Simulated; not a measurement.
## Mo$_{2}$S: single-point calculation

Mo$_{2}$S (3 atoms in the cell), computed with DFT PBE, scalar-relativistic, plane waves, PAW, spin-polarised.

The structure was built on a prototype by a generator; it need not be a known phase. It belongs to a series of runs on one base structure; here: AlB2 type (P6/mmm, No. 191). Figures and captions count atoms from 1; the log counts them from 0 in places.

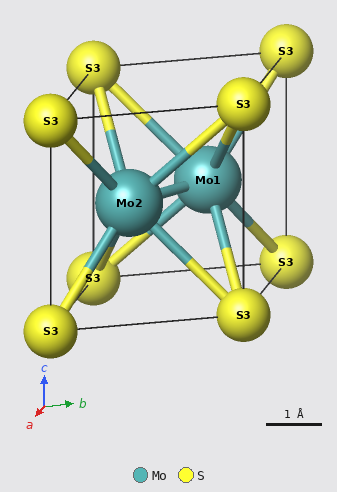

Fig. 1: The input geometry (ball-and-stick view of the cell of the calculation, seen slightly off an axis; atoms are numbered from 1 in the order of the input). Near neighbours in the crystal (not all of them lie inside the picture): Mo has 3 Mo at 2.14 Å and 6 S at 2.92 Å; S has 12 Mo at 2.92 Å.

**The input**
```yaml
crystal:
  lattice:
    - [3.6996084416, 0.0, 0.0]
    - [-1.8498042208, 3.2039548945, 0.0]
    - [0.0, 0.0, 3.9945938323]
  atoms:
    - { symbol: Mo, position: [0.3333333333, 0.6666666667, 0.5], spin: 1.0 }
    - { symbol: Mo, position: [0.6666666667, 0.3333333333, 0.5], spin: 1.0 }
    - { symbol: S, position: [0.0, 0.0, 0.0] }
basis:
  ecutwfc: 420
kpoints:
  mp_grid: { grid: [6, 6, 4] }
hamiltonian:
  xc: pbe
scf:
  occupations: { method: gaussian, width: 0.1 }
  lower_state_search: "off"
output:
  forces: true
  stress: true
  eigenvalues: true
  populations: true
magnetization:
  spin_polarized: true
```

Machine: 1 thread of Arm Neoverse V2, 24 GiB of memory available, shared host.

Launched with:
```bash
dft run input.yaml --threads 1 --pin off --max-ram 2560MiB --backend cpu --events-out ev --progress --plain --runs-dir out
```

**Log**
```
Engine: dft, aarch64-unknown-linux-gnu
Pseudopotentials: kind: paw
Pseudopotential: Mo, paw, valence charge 14, recommended cutoff 420 eV (normal), Mo.paw
Pseudopotential: S, paw, valence charge 6, recommended cutoff 420 eV (normal), S.paw
Functional definition: PBE
  parameter kappa = 0.804
  parameter beta = 0.06672455060314922
  exchange = pbe_x(kappa = kappa, mu = beta*pi^2/3)
  correlation = pbe_c(beta = beta)
Crystal: 3 atoms, lattice volume = 47.349 Å³
Basis set: ecut = 420 eV, 925 PW (Γ), exchange–correlation on 50×50×54 points (8 copies of the dense FFT grid, shifted against one another)
Bands: 22, of which v1, the nominal top of the filled ones, is band 17 counted from 1 (16 counted from 0)
Symmetry: 24 space group operations
Space group: P6/mmm (ITA 191), of the structure as read, at distance tolerance 3.6e-5 Å
Magnetic group: BNS 191.233 (UNI 1463), of the structure as read, at distance tolerance 3.6e-5 Å
k-points: 21 of 144
Non-local potential: Mo, projectors of the file, l = 0: 3, l = 1: 2, l = 2: 2, l = 3: 1
Non-local potential: S, projectors of the file, l = 0: 2, l = 1: 2, l = 2: 2
PAW form: soft (Blöchl's): semilocal exchange-correlation on the pseudo side does not see the compensation charge
PAW one-centre angular grid: Mo, 590 points (default); XC on 64 Gauss nodes
PAW one-centre angular grid: S, 110 points (default); XC on 64 Gauss nodes
Initial density: superposition of atomic densities (chi_scale 0.1, normalization cell)
Starting moments: Σ|m| = 2 μB on 2 of 3 sites
Initial wavefunctions: pseudopotential atomic-orbital guess
Functional: x = pbe(κ = 0.804, μ = 0.2195149727645171), c = pbe(β = 0.06672455060314922)
SCF iter   1: F=—  HF=-10809.365575 eV  |F-HF|=—  |Δ(HF+E_count)|=         —  Δρ=5.19e-2 (↑5.19e-2 ↓4.54e-2)  dr2=1.06e0  dr2_m=7.37e-1  M=0.249 μB ∫|m|=0.310 μB  β_m=0.30  ethr=3.10e-3  ⟨swp⟩=5.1  Hψ=4070  notcnv=0
preconditioner: auto → Kerker (q_TF=auto, 2.582 Å⁻¹)  [metal: Δε(μ)=0.009 eV  Ē_g=7.195 eV  σ=0.100 eV  W_gap=0.05  n_scr=20 (ndim 8)  ℏωp=22.9 eV  f_vac=0.000  D(μ)=0.92/eV (n_scr^D=2)]
spin=Collinear: Kerker preconditioning applied to the charge; magnetization (m = ρ↑ − ρ↓) channel mixes plain (no charge-response kernel on spin).
SCF iter   2: F=—  HF=-10809.367452 eV  |F-HF|=—  |Δ(HF+E_count)|=   1.88e-3  Δρ=3.75e-2 (↑3.75e-2 ↓3.39e-2)  dr2=6.56e-1  dr2_m=3.83e-1  M=0.217 μB ∫|m|=0.268 μB  β_m=0.30  ethr=3.10e-3  ⟨swp⟩=1.0  Hψ=1260  notcnv=0
SCF iter   3: F=—  HF=-10809.250089 eV  |F-HF|=—  |Δ(HF+E_count)|=   1.17e-1  Δρ=2.47e-2 (↑2.08e-2 ↓2.47e-2)  dr2=3.48e-2  dr2_m=2.17e-1  M=0.128 μB ∫|m|=0.174 μB  β_m=0.30  ethr=1.93e-3  ⟨swp⟩=3.0  Hψ=1834  notcnv=0  defer=9
SCF iter   4: F=—  HF=-10809.288852 eV  |F-HF|=—  |Δ(HF+E_count)|=   3.88e-2  Δρ=1.70e-2 (↑1.63e-2 ↓1.70e-2)  dr2=1.29e-2  dr2_m=1.18e-1  M=0.093 μB ∫|m|=0.129 μB  β_m=0.30  ethr=1.02e-4  ⟨swp⟩=1.9  Hψ=1516  notcnv=0  defer=20
SCF iter   5: F=—  HF=-10809.309633 eV  |F-HF|=—  |Δ(HF+E_count)|=   2.08e-2  Δρ=1.25e-2 (↑1.25e-2 ↓1.20e-2)  dr2=2.95e-3  dr2_m=6.48e-2  M=0.064 μB ∫|m|=0.091 μB  β_m=0.30  ethr=3.80e-5  ⟨swp⟩=1.5  Hψ=1069  notcnv=0  defer=20
SCF iter   6: F=—  HF=-10809.321333 eV  |F-HF|=—  |Δ(HF+E_count)|=   1.17e-2  Δρ=9.05e-3 (↑9.05e-3 ↓8.87e-3)  dr2=2.80e-4  dr2_m=3.47e-2  M=0.046 μB ∫|m|=0.069 μB  β_m=0.30  ethr=8.67e-6  ⟨swp⟩=2.0  Hψ=1284  notcnv=0  defer=21
SCF iter   7: F=—  HF=-10809.328010 eV  |F-HF|=—  |Δ(HF+E_count)|=   6.68e-3  Δρ=6.55e-3 (↑6.55e-3 ↓6.54e-3)  dr2=1.03e-4  dr2_m=1.85e-2  M=0.034 μB ∫|m|=0.053 μB  β_m=0.30  ethr=8.23e-7  ⟨swp⟩=2.1  Hψ=1253  notcnv=0  defer=21
Mixer restart at iter 7: flushing history
spin-set hold released at iteration 7 (site moments contracting): the magnetisation degrees of freedom join the quasi-Newton model from the next iteration; the mixer history was flushed
SCF iter   8: F=—  HF=-10809.331626 eV  |F-HF|=—  |Δ(HF+E_count)|=   3.62e-3  Δρ=4.78e-3 (↑4.78e-3 ↓4.78e-3)  dr2=6.33e-5  dr2_m=9.90e-3  M=0.025 μB ∫|m|=0.040 μB  β_m=0.65  ethr=3.02e-7  ⟨swp⟩=2.0  Hψ=1251  notcnv=0  defer=21
SCF iter   9: F=—  HF=-10809.335962 eV  |F-HF|=—  |Δ(HF+E_count)|=   4.34e-3  Δρ=1.69e-4 (↑1.60e-4 ↓1.69e-4)  dr2=4.41e-6  dr2_m=1.10e-5  M=0.002 μB ∫|m|=0.005 μB  β_m=0.82  ethr=1.86e-7  ⟨swp⟩=2.8  Hψ=1717  notcnv=0  defer=21
SCF iter  10: F=—  HF=-10809.335688 eV  |F-HF|=—  |Δ(HF+E_count)|=   2.74e-4  Δρ=7.54e-5 (↑7.08e-5 ↓7.54e-5)  dr2=1.48e-6  dr2_m=2.08e-6  M=0.001 μB ∫|m|=0.002 μB  β_m=0.91  ethr=1.30e-8  ⟨swp⟩=2.2  Hψ=1554  notcnv=0  defer=21
iter 11 did not close the SCF: its close was put off for a magnetic moment that had not settled (scf_convergence_deferred on its scf_iter line)
SCF iter  11: F=-10809.335694 eV  HF=-10809.335694 eV  |F-HF|=3.34e-8  |Δ(HF+E_count)|=   6.10e-6  Δρ=6.85e-6 (↑6.85e-6 ↓6.18e-6)  dr2=9.88e-8  dr2_m=8.08e-9  M=0.000 μB ∫|m|=0.000 μB  β_m=0.96  ethr=2.94e-10  ⟨swp⟩=5.7  Hψ=4805  notcnv=0
iter 12 did not close the SCF: its close was put off for a magnetic moment that had not settled (scf_convergence_deferred on its scf_iter line)
SCF iter  12: F=-10809.335694 eV  HF=-10809.335694 eV  |F-HF|=5.83e-9  |Δ(HF+E_count)|=  3.89e-10  Δρ=1.96e-6 (↑1.65e-6 ↓1.96e-6)  dr2=1.25e-8  dr2_m=3.26e-10  M=-0.000 μB ∫|m|=0.000 μB  β_m=0.98  ethr=2.90e-10  ⟨swp⟩=2.0  Hψ=3065  notcnv=0
iter 13 did not close the SCF: its close was put off for a magnetic moment that had not settled (scf_convergence_deferred on its scf_iter line)
SCF iter  13: F=-10809.335694 eV  HF=-10809.335694 eV  |F-HF|=7.09e-11  |Δ(HF+E_count)|=   2.32e-9  Δρ=6.64e-7 (↑5.50e-7 ↓6.64e-7)  dr2=4.43e-10  dr2_m=1.02e-10  M=-0.000 μB ∫|m|=0.000 μB  β_m=0.99  ethr=3.69e-11  ⟨swp⟩=1.5  Hψ=2426  notcnv=0
SCF iter  14: F=-10809.335694 eV  HF=-10809.335694 eV  |F-HF|=5.46e-12  |Δ(HF+E_count)|=  2.60e-10  Δρ=1.38e-7 (↑1.38e-7 ↓1.09e-7)  dr2=2.40e-11  dr2_m=2.90e-12  M=-0.000 μB ∫|m|=0.000 μB  ethr=1.30e-12  ⟨swp⟩=1.0  Hψ=2453  notcnv=0
WARN: the starting moments were not kept: the SCF closed with an absolute magnetisation of 2.9e-6 μB, where they sum to 2 μB in size (2 sites). That is at most 0.1 of that sum. Measured as dr2_m measures the in/out step, that magnetisation stands 6.8e-13 eV from none, at or under the dr2_threshold of 1.0e-7 eV: it is no larger than a step whose dr2_m would equal this threshold. The system may hold no moment; this SCF shows only that its start led to no more than that. To try another start: raise the starting moments (crystal.atoms[].spin, magnetization.per_species, magnetization.initial_magnetization, or on a non-collinear deck that types none of these the spinor_matrix: blocks that start its atoms; where the total moment is fixed, keep their sum and leave initial_magnetization as it is; typed ones take the place of any that the run laid by itself, positive ones on a crystal's lanthanoids without a Hubbard term where scf.initial_density.shell_occupations: [] is typed) or, if the notice of its spin-set hold's release reads "site moments contracting" or "site moments show no strong build", lengthen the hold (scf.mixing.spin_hold: { on: { confirm: 4 } }). Each may lead to a state that holds a moment. A second SCF, from the converged charge density, with the starting moments and any scf.initial_density.shell_occupations laid on it anew, would have followed, and was not run: the deck does not ask for one (magnetization.retry_lost_moments is false, the default). To let it run, set magnetization.retry_lost_moments: true and run the deck again, where that key's refused combinations let it; where memory then withholds it, that run's warning says so.
SCF 1 converged in 14 iterations: F = -10809.335694 eV  dr2 = 2.40e-11
  greatest PAW one-centre occupation: 0.999 electrons in one spin orbital (limit 2), on the Mo atom at site 1 (counted from 0), in its partial waves of l = 0
```

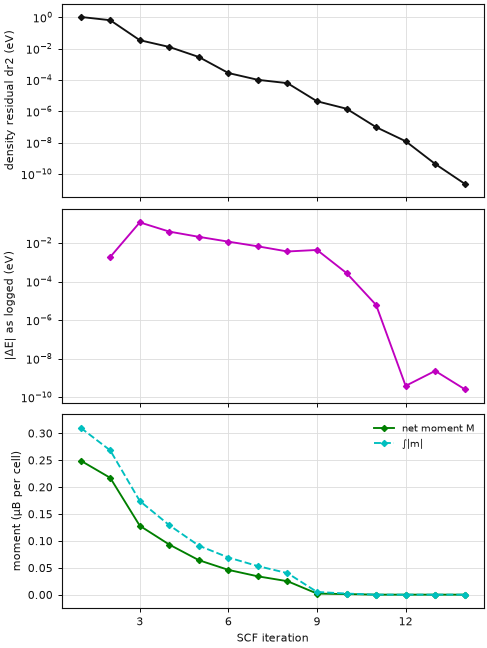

Fig. 2: Convergence of the self-consistent field: density residual dr2, size of the energy change and magnetic moment against the SCF iteration. The residual falls at every step. The net moment goes from 0.2 to 0.0 μB per cell, and ∫|m| falls to zero.

```
SCF converged after 14 iterations
Magnetization: -0.0000 μB (17.0000 up, 17.0000 down)
Absolute magnetization: 0.0000 μB (∫|ρ↑−ρ↓|, with the PAW one-centre terms)
Spin contamination: 0.0000 ħ² per cell (⟨S²⟩ above its minimum at these occupations)
Per-site moments (μB) at R_I (Å): [(1.5580638405335495e-7, 0.8810875959848817), (1.5580638406622898e-7, 0.8810875959848817), (8.32048236568339e-7, 1.2062760084770272)]
Free energy (F): -10809.335694 eV
Harris-Foulkes:  -10809.335694 eV  (|F-HF|=5.46e-12)
Internal energy: -10809.331178 eV  (E = F + TS)
E sigma→0 (E₀):  -10809.333436 eV
Entropy (-TS):   -0.004516 eV (-1.505 meV/atom)
Fermi energy:    17.466161 eV
--- Per-component energies (eV) ---
  E_band       = -162.940065
  E_kinetic    = 1016.017258
  E_local      = -2496.214861  (includes V_loc(G=0)·N_el)
  E_nonlocal   = 328.900011
  E_hartree    = 920.976632
  E_xc         = -468.386668
  E_vxc        = -551.425774  (∫ρ·V_xc dr)
  E_paw        = -7009.569278  (= ΣΔE_a)
  E_vpaw       = -302.169828  (= ΣTr[D̂ρ^β])
  E_aug_tail   = 0.000085  (compensation charges beyond the density's cutoff)
  E_ewald      = -3101.054358
  E_smearing   = -0.004516  (= −TS)
  E_closure    = -0.000000  (closes the sum)
  Σ components = -10809.335694   (vs F -10809.335694, Δ=0.00e0)
--- Forces (eV/Å), atoms counted from 1 ---
  atom   1  Mo     0.00000000    -0.00000000     0.00000000
  atom   2  Mo    -0.00000000     0.00000000     0.00000000
  atom   3  S     -0.00000000    -0.00000000     0.00000000
  max |Σ_I F_I| component: 7.40e-17 eV/Å
--- Stress (GPa, compression-positive) ---
       59.084406       0.000000       0.000000
        0.000000      59.084406       0.000000
        0.000000       0.000000       0.525866
  P = ⅓ Tr σ = 39.5649 GPa (395.649 kbar)
--- Band table (eV; the first three rows and the last of 42) ---
  k-point 0 ↑: bands = ["-44.5657", "-42.6095", "-20.0604", "-20.0604", "-18.3097", "-16.9225", "-16.1776", "-16.1776", "2.8635", "12.7039", "13.3584", "13.8152", "13.8152", "14.3488", "14.3488", "17.4614", "17.6473", "17.6473", "18.1275", "18.1275", "18.9036", "18.9036"]
  k-point 1 ↑: bands = ["-44.5653", "-42.6092", "-20.0596", "-20.0596", "-18.3251", "-16.9281", "-16.1768", "-16.1768", "3.1680", "11.1303", "13.9278", "13.9840", "13.9840", "14.0714", "14.0714", "16.7189", "16.7189", "17.6793", "17.6793", "19.3125", "19.9778", "20.4757"]
  k-point 2 ↑: bands = ["-44.5649", "-42.6090", "-20.0587", "-20.0587", "-18.3404", "-16.9337", "-16.1760", "-16.1760", "3.5222", "10.0349", "13.8262", "13.8262", "14.2357", "14.2357", "14.4213", "15.9083", "15.9083", "17.7026", "17.7026", "20.6986", "20.7558", "21.4071"]
  k-point 20 ↓: bands = ["-43.6502", "-43.6502", "-20.6062", "-18.0390", "-18.0390", "-17.6570", "-17.6570", "-15.3474", "3.8144", "9.4153", "11.7845", "11.7845", "14.0406", "15.1731", "15.1731", "15.2002", "18.1831", "18.1831", "18.6678", "18.6678", "20.4979", "20.4979"]
--- Löwdin populations: 3 sites ---
  site symbol       q [e]    m [muB]
     0     Mo     13.7462    -0.0000
     1     Mo     13.7462    -0.0000
     2      S      6.3494     0.0000
  spilling = 0.004651 (of n_electrons = 34.000000)
```

**File populations.tsv**
```
# site	symbol	l	j	q_up	q_dn
# orbitals = lowdin
# n_electrons = 34.000000
# spilling = 0.004651
0	Mo	0_4S	-	0.955792	0.955792
0	Mo	0_5S	-	0.261978	0.261979
0	Mo	1_4P	-	2.959273	2.959273
0	Mo	2_4D	-	2.696061	2.696061
1	Mo	0_4S	-	0.955792	0.955792
1	Mo	0_5S	-	0.261978	0.261979
1	Mo	1_4P	-	2.959273	2.959273
1	Mo	2_4D	-	2.696061	2.696061
2	S	0_3S	-	0.908840	0.908840
2	S	1_3P	-	2.265876	2.265875
```

**Results in brief**

```csv
quantity,value
outcome,converged
space group (tolerance 0.01 Å),P6/mmm (191)
electrons treated,34
free energy,−10809.3357 eV
Fermi energy,17.466 eV
gap on the k-point mesh,none (metallic)
net moment of the cell,0.00 μB
integrated absolute moment,0.00 μB
pressure,39.56 GPa
largest force (length of the vector),under 0.001 eV/Å
wall time,3.6 s
peak memory,0.3 GiB
```

The program warns: some starting moments were not kept.
